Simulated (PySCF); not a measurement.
# Run report: Ar⁺, atomic calculation

System: Ar⁺, configuration 1s2 2s2 2p6 3s1 3p6, multiplicity 2.
Method: unrestricted TPSSh, x2c-QZVPPall, spin-free X2C-1e, Gaussian nucleus (PySCF).

The input:
```python
from pyscf import gto, scf, dft, mp, cc
import basis_set_exchange as bse
mol = gto.M(atom="Ar 0 0 0", charge=1, spin=1, symmetry="D2h",
            basis=gto.basis.parse(bse.get_basis("x2c-QZVPPall", elements=["Ar"], fmt="nwchem", header=False)),
            nucmod="G")
mf = dft.UKS(mol, xc="TPSSH").sfx2c1e()
mf.irrep_nelec = {'Ag': (3, 2), 'B1u': (2, 2), 'B2u': (2, 2), 'B3u': (2, 2)}
mf.kernel()
```

The script is an equivalent of what the driver set up; the driver started from orbitals of its own, so the log can be shorter than this script's would be, and it computed the properties (radii, ⟨L²⟩, response) afterwards. It held the occupations shell by shell, which the script's counts by irreducible representation don't always enforce.

The run was one of a batch that the task file lists, launched with:
```bash
OMP_NUM_THREADS=1 python <driver script> TASK.json OUT
```

The program's output (extracts):
```
damping factor = 0
level_shift factor = 0
DIIS = <class 'pyscf.scf.diis.CDIIS'>
diis_start_cycle = 1
diis_space = 10
diis_damp = 0
SCF conv_tol = 1e-09
SCF conv_tol_grad = None
number electrons alpha = 9  beta = 8
XC functionals = TPSSH
    V. N. Staroverov, G. E. Scuseria, J. Tao, and J. P. Perdew.,  J. Chem. Phys. 119, 12129 (2003)
cycle= 1 E= -528.243395211365  delta_E= -0.00674  |g|= 0.0275  |ddm|= 0.0995
cycle= 2 E= -528.243633334039  delta_E= -0.000238  |g|= 0.0176  |ddm|= 0.0323
cycle= 3 E= -528.243716231796  delta_E= -8.29e-05  |g|= 0.00145  |ddm|= 0.00915
cycle= 4 E= -528.243716691312  delta_E= -4.6e-07  |g|= 0.00028  |ddm|= 0.000918
cycle= 5 E= -528.243716731596  delta_E= -4.03e-08  |g|= 1.04e-05  |ddm|= 0.000336
cycle= 6 E= -528.243716731651  delta_E= -5.43e-11  |g|= 2.35e-07  |ddm|= 1.35e-05
converged SCF energy = -528.243716731651  <S^2> = 0.75163468  2S+1 = 2.001634
```

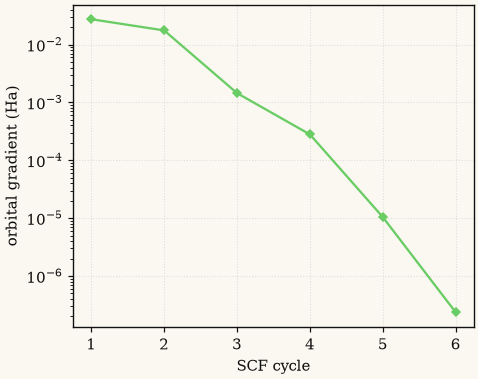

**Figure 1.** Convergence: orbital gradient against the SCF cycle. The residual falls at every step. It goes from 0.028 to 2.4×10⁻⁷ in 6 steps.

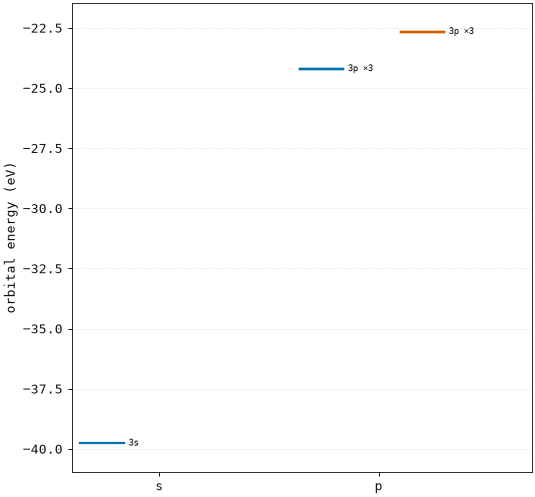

**Figure 2.** Orbital energies of the mean field, from the top down to −39.8 eV, by angular momentum, α spin at the left of each column and β at the right; ×n counts the orbitals under one label. Empty levels that the record names by l alone aren't drawn. The highest filled orbital is 3p β at −22.7 eV, the lowest empty one s β at −36.5 eV.

Summary:

```tsv
quantity	value
outcome	converged
total energy	−528.243717 hartree
⟨S²⟩	0.752
SCF iterations	6
hardware	1 CPU thread, shared host
CPU time	0.68 s (integrals apart)
```

Remarks:

The driver held the occupations shell by shell, and empty s levels lie below the filled 3p. This is not the ground configuration of the species.
